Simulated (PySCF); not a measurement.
Run report: C2H7GeNO, geometry relaxation

System: C2H7GeNO.
Method: PBE0-D3(BJ)/def2-SVP geometry optimisation, gas phase (PySCF 2.14.0).

It belongs to a series of runs on one base structure; here: H on Ge replaced by CONH2.

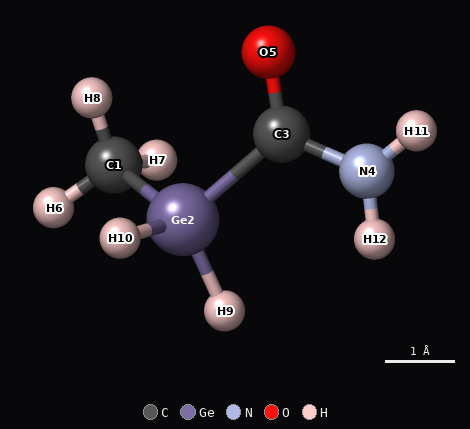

**Figure 1.** The starting structure (ball-and-stick view, seen at a tilt; atoms are numbered from 1 in the order of the input). Sticks mark near contacts.

**Input**
```
{"job": {"xc": "PBE0", "basis": "def2-SVP", "d3": "d3bj", "grid": 1, "shake": 0.01, "kind": "geom"}, "charge": 0, "multiplicity": 1}
C     -1.949560     0.202040     0.566660
Ge    -0.492680    -0.234860    -0.643230
C      1.218320    -0.320720     0.367960
N      2.353770     0.217060    -0.224340
O      1.279200    -0.831760     1.464730
H     -2.934540     0.155400     0.057170
H     -1.847800     1.239070     0.940700
H     -1.949400    -0.446600     1.406240
H     -0.360480     0.763650    -1.767860
H     -0.751310    -1.562860    -1.289260
H      3.210160     0.178600     0.247790
H      2.264000     0.612700    -1.135600
```

The first line tells a small driver script what to run in PySCF; the rest is the geometry in Å.

Machine: 1 CPU thread, shared host.

Command:
```bash
OMP_NUM_THREADS=1 python <driver script> task.json out
```

**The program's output**
```
step   0  E = -2286.50086739  max force = 0.060122
step   1  E = -2286.50611798  max force = 0.010951
step   2  E = -2286.50653525  max force = 0.002671
step   3  E = -2286.50657535  max force = 0.002961
step   4  E = -2286.50664173  max force = 0.000779
step   5  E = -2286.50665712  max force = 0.000597
step   6  E = -2286.50666967  max force = 0.000658
step   7  E = -2286.50668026  max force = 0.000631
step   8  E = -2286.50669356  max force = 0.000759
step   9  E = -2286.50670310  max force = 0.000555
step  10  E = -2286.50670788  max force = 0.000363
optimisation converged
```

**Trajectory as extended XYZ (Å, eV, eV/Å), 9 of the 11 frames kept, from step=0 to step=10**
```
12
Properties=species:S:1:pos:R:3:forces:R:3 step=0 energy=-62218.85774
C    -1.9496    0.2020    0.5667   -0.3256   1.3958  -1.0381
Ge   -0.4927   -0.2349   -0.6432   -0.1237   0.1933   0.5181
C     1.2183   -0.3207    0.3680    1.5918   0.3436  -0.0145
N     2.3538    0.2171   -0.2243   -3.0916  -0.5323  -0.2745
O     1.2792   -0.8318    1.4647   -0.3883  -0.1218   0.1427
H    -2.9345    0.1554    0.0572    0.3534  -0.1503   0.0812
H    -1.8478    1.2391    0.9407    0.0944  -0.2138  -0.0688
H    -1.9494   -0.4466    1.4062    0.0295  -0.9604   1.0896
H    -0.3605    0.7637   -1.7679    0.0379   0.5338  -0.4588
H    -0.7513   -1.5629   -1.2893   -0.0406  -0.7562  -0.2544
H     3.2102    0.1786    0.2478    1.5737  -0.0735   0.8154
H     2.2640    0.6127   -1.1356    0.2892   0.3417  -0.5380
12
Properties=species:S:1:pos:R:3:forces:R:3 step=1 energy=-62219.00061
C    -1.9009    0.1883    0.5404   -0.0293  -0.2006   0.2252
Ge   -0.4944   -0.2838   -0.7160    0.0318   0.0064  -0.1909
C     1.1951   -0.3322    0.3694   -0.2660   0.1495  -0.1996
N     2.2702    0.3160   -0.1405    0.5631  -0.1173   0.3330
O     1.1803   -0.8794    1.4513    0.1014  -0.0625   0.0534
H    -2.8950    0.1162    0.0815   -0.0520  -0.0139  -0.0432
H    -1.7534    1.2149    0.8992    0.0239   0.0698   0.0065
H    -1.8596   -0.4904    1.4141    0.0549   0.1287  -0.2283
H    -0.3839    0.7692   -1.8675   -0.0104  -0.1619   0.1675
H    -0.7328   -1.6760   -1.3622    0.0524   0.1795   0.1276
H     3.1543    0.2945    0.3812   -0.4323   0.0278  -0.2399
H     2.2594    0.7342   -1.0593   -0.0377  -0.0056  -0.0115
12
Properties=species:S:1:pos:R:3:forces:R:3 step=2 energy=-62219.01197
C    -1.9096    0.1869    0.5421   -0.0399  -0.0027   0.0540
Ge   -0.5018   -0.2683   -0.7167    0.0450   0.0846  -0.0430
C     1.1880   -0.3106    0.3569    0.0405  -0.0223   0.0001
N     2.2882    0.3060   -0.1384    0.0736   0.0381  -0.1315
O     1.1756   -0.8700    1.4333   -0.0724  -0.0728   0.1374
H    -2.9062    0.0946    0.0873    0.0181  -0.0054  -0.0032
H    -1.7746    1.2187    0.8976   -0.0079  -0.0072  -0.0085
H    -1.8424   -0.4895    1.4072    0.0265   0.0113  -0.0295
H    -0.4046    0.7664   -1.8661   -0.0004  -0.0073   0.0045
H    -0.7243   -1.6582   -1.3409    0.0268  -0.0192   0.0290
H     3.1582    0.2709    0.3869   -0.1019  -0.0233  -0.0083
H     2.2928    0.7244   -1.0574   -0.0079   0.0262  -0.0008
12
Properties=species:S:1:pos:R:3:forces:R:3 step=4 energy=-62219.01486
C    -1.9119    0.1897    0.5426   -0.0023   0.0204  -0.0212
Ge   -0.4977   -0.2526   -0.7153   -0.0235   0.0060   0.0079
C     1.1847   -0.3088    0.3621    0.0188   0.0094   0.0305
N     2.2869    0.2944   -0.1474   -0.0321  -0.0401  -0.0344
O     1.1668   -0.8655    1.4418   -0.0015   0.0170  -0.0267
H    -2.9064    0.0803    0.0883    0.0010  -0.0079   0.0039
H    -1.7924    1.2232    0.8973   -0.0072  -0.0006  -0.0026
H    -1.8271   -0.4870    1.4041    0.0106  -0.0111   0.0186
H    -0.3978    0.7747   -1.8689    0.0052   0.0084  -0.0054
H    -0.7059   -1.6507   -1.3249    0.0008  -0.0150  -0.0054
H     3.1559    0.2510    0.3737    0.0339   0.0013   0.0290
H     2.2842    0.7229   -1.0617   -0.0036   0.0121   0.0058
12
Properties=species:S:1:pos:R:3:forces:R:3 step=5 energy=-62219.01528
C    -1.9139    0.1905    0.5438    0.0098   0.0000  -0.0047
Ge   -0.5005   -0.2473   -0.7166   -0.0013  -0.0044  -0.0072
C     1.1840   -0.3040    0.3594    0.0168   0.0116   0.0215
N     2.2922    0.2877   -0.1501   -0.0065  -0.0307  -0.0257
O     1.1628   -0.8584    1.4400   -0.0134  -0.0011   0.0031
H    -2.9089    0.0710    0.0936   -0.0038  -0.0092   0.0018
H    -1.8022    1.2258    0.8955   -0.0041   0.0051  -0.0020
H    -1.8190   -0.4839    1.4069    0.0047   0.0047   0.0029
H    -0.4027    0.7778   -1.8735    0.0006  -0.0024   0.0068
H    -0.7047   -1.6497   -1.3214    0.0009   0.0096  -0.0017
H     3.1593    0.2394    0.3755   -0.0032   0.0072   0.0016
H     2.2930    0.7225   -1.0614   -0.0005   0.0097   0.0034
12
Properties=species:S:1:pos:R:3:forces:R:3 step=6 energy=-62219.01563
C    -1.9157    0.1923    0.5452    0.0138  -0.0134   0.0065
Ge   -0.5021   -0.2381   -0.7172    0.0108  -0.0224  -0.0058
C     1.1822   -0.2988    0.3598    0.0075   0.0037   0.0176
N     2.2972    0.2734   -0.1559    0.0229  -0.0122  -0.0162
O     1.1548   -0.8480    1.4429   -0.0083   0.0008   0.0091
H    -2.9110    0.0548    0.1009   -0.0054  -0.0077   0.0029
H    -1.8176    1.2307    0.8912   -0.0015   0.0069  -0.0041
H    -1.8047   -0.4770    1.4109   -0.0026   0.0161  -0.0055
H    -0.4053    0.7840   -1.8770   -0.0009  -0.0043   0.0118
H    -0.7002   -1.6445   -1.3165   -0.0047   0.0218  -0.0074
H     3.1649    0.2253    0.3701   -0.0338   0.0030  -0.0069
H     2.2967    0.7174   -1.0626    0.0022   0.0076  -0.0020
12
Properties=species:S:1:pos:R:3:forces:R:3 step=8 energy=-62219.01628
C    -1.9150    0.1946    0.5506   -0.0029  -0.0145   0.0170
Ge   -0.5052   -0.2272   -0.7178    0.0133  -0.0192   0.0034
C     1.1792   -0.2906    0.3600   -0.0390  -0.0067  -0.0254
N     2.3060    0.2377   -0.1751    0.0320   0.0070   0.0254
O     1.1416   -0.8159    1.4545    0.0150   0.0047   0.0151
H    -2.9121    0.0152    0.1254    0.0011  -0.0002   0.0008
H    -1.8448    1.2429    0.8729    0.0005   0.0037  -0.0104
H    -1.7705   -0.4513    1.4293   -0.0018   0.0126  -0.0031
H    -0.4109    0.7962   -1.8756    0.0021   0.0053   0.0058
H    -0.7009   -1.6312   -1.3220   -0.0072   0.0079  -0.0103
H     3.1668    0.2018    0.3625   -0.0107   0.0050  -0.0155
H     2.3055    0.6994   -1.0731   -0.0023  -0.0055  -0.0028
12
Properties=species:S:1:pos:R:3:forces:R:3 step=9 energy=-62219.01654
C    -1.9138    0.1942    0.5540   -0.0092  -0.0064   0.0118
Ge   -0.5060   -0.2273   -0.7167    0.0026  -0.0062   0.0045
C     1.1785   -0.2898    0.3606   -0.0285  -0.0099  -0.0202
N     2.3076    0.2251   -0.1833    0.0126   0.0148   0.0199
O     1.1404   -0.8020    1.4613    0.0143   0.0055   0.0051
H    -2.9115    0.0001    0.1366    0.0032   0.0009  -0.0002
H    -1.8520    1.2473    0.8626   -0.0004   0.0009  -0.0091
H    -1.7589   -0.4388    1.4400    0.0025   0.0049   0.0013
H    -0.4116    0.8013   -1.8696    0.0040   0.0072   0.0017
H    -0.7049   -1.6263   -1.3301   -0.0037  -0.0030  -0.0055
H     3.1667    0.1996    0.3569    0.0049  -0.0002  -0.0062
H     2.3048    0.6883   -1.0805   -0.0023  -0.0086  -0.0031
12
Properties=species:S:1:pos:R:3:forces:R:3 step=10 energy=-62219.01667
C    -1.9133    0.1928    0.5573   -0.0070   0.0006   0.0031
Ge   -0.5067   -0.2290   -0.7149   -0.0058   0.0040   0.0015
C     1.1787   -0.2897    0.3610   -0.0006  -0.0096  -0.0051
N     2.3078    0.2201   -0.1886   -0.0071   0.0186   0.0039
O     1.1429   -0.7933    1.4657    0.0041   0.0034  -0.0019
H    -2.9111   -0.0094    0.1441    0.0023  -0.0010   0.0000
H    -1.8559    1.2492    0.8554   -0.0016   0.0000  -0.0044
H    -1.7529   -0.4309    1.4486    0.0047  -0.0002   0.0034
H    -0.4115    0.8052   -1.8629    0.0035   0.0038   0.0002
H    -0.7084   -1.6240   -1.3363    0.0004  -0.0058   0.0004
H     3.1676    0.2015    0.3504    0.0071  -0.0059   0.0020
H     2.3022    0.6789   -1.0881    0.0000  -0.0079  -0.0032
```

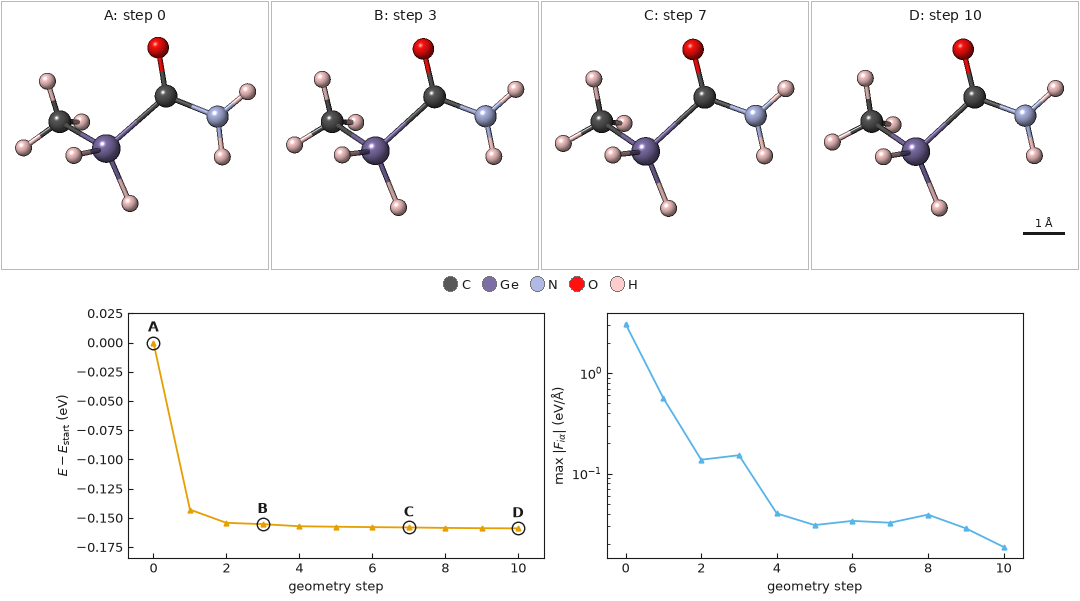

**Figure 2.** Frames of the relaxation (ball-and-stick view, seen at a tilt) above the curves, on which the letters mark them (steps are counted from 0).

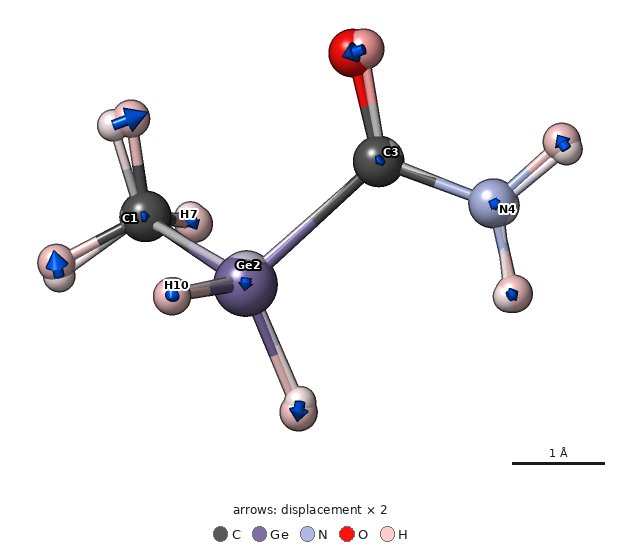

**Figure 3.** Start (faint) and end (solid) with the displacements as blue arrows, magnified 2 times (ball-and-stick view, seen at a tilt). The two geometries are laid on each other by the best rigid fit. The energy falls by 0.159 eV in 10 geometry steps. The largest force component goes from 3.1 to 0.019 eV/Å. H8 moves most after the best rigid fit: 0.21 Å. By element the largest moves are H 0.21 Å, O 0.14 Å, Ge 0.08 Å, N 0.06 Å, C 0.05 Å. Among the contacts that change: Ge2–H10 1.499 → 1.540 Å, C1–H8 1.061 → 1.100 Å, Ge2–H9 1.510 → 1.548 Å, N4–H11 0.979 → 1.015 Å. Among the angles that change: C1–Ge2–C3 109.8° → 105.3°, C3–N4–H12 118.0° → 121.8°, H11–N4–H12 122.3° → 119.1°. (Atoms are counted from 1 in the order of the input.)

**Results in brief**

| quantity | value |
| --- | --- |
| outcome | converged |
| total energy | −2286.506708 hartree |
| dipole moment | 3.01 D |
| point group | C1 |
| wall time | 63 s |
| peak memory | 0.51 GiB |

Hardware used: one thread of Arm Neoverse V2. The machine was shared with other jobs.
